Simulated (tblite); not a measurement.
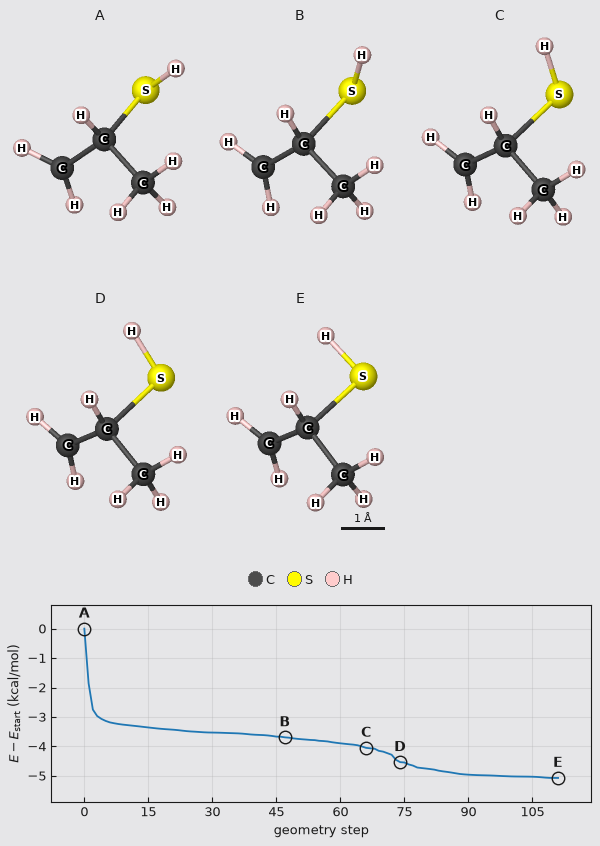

Frames of a relaxation of C₃H₇S (multiplicity 2), marked on the history of the run. Style: ball-and-stick. Shown at a tilt.

Theory: GFN2-xTB geometry optimisation, gas phase (tblite 0.8.0). 

What happens along the run?

The atom that moves furthest after the best rigid fit is an H atom (1.57 Å). By element the largest moves are H 1.57 Å, S 0.52 Å, C 0.25 Å. Some distances before and after: C–S 1.818 → 1.989 Å, C–C 1.506 → 1.421 Å, C–H 1.109 → 1.087 Å, C–H 1.086 → 1.074 Å. Among the angles between lasting bonds that change: S–C–H 108.1° → 101.0°, C–C–S 110.4° → 104.7°, C–C–H 109.1° → 114.7°. Groups turn about C–S by about 110°. The energy falls by 5.07 kcal/mol in 111 geometry steps. Cost: 1.2 s on 1 thread of Intel(R) Xeon(R) Processor @ 2.50GHz, on a shared host. From step 0 to 47: an H atom moves most (0.45 Å), energy −3.69 kcal/mol. From step 47 to 66: an H atom moves most (0.55 Å), energy −0.36 kcal/mol. From step 66 to 74: an H atom moves most (0.39 Å), energy −0.49 kcal/mol. From step 74 to 111: an H atom moves most (0.39 Å), energy −0.54 kcal/mol.

```tsv
step	E − E(0), kcal/mol
0	0.00
1	-1.86
2	-2.75
3	-2.97
4	-3.07
5	-3.14
6	-3.19
7	-3.22
8	-3.24
9	-3.26
10	-3.28
15	-3.36
21	-3.44
26	-3.50
31	-3.53
37	-3.57
42	-3.62
47	-3.69
53	-3.78
58	-3.86
63	-3.94
68	-4.08
74	-4.54
79	-4.74
84	-4.85
90	-4.96
95	-4.99
100	-5.02
106	-5.04
111	-5.07
```
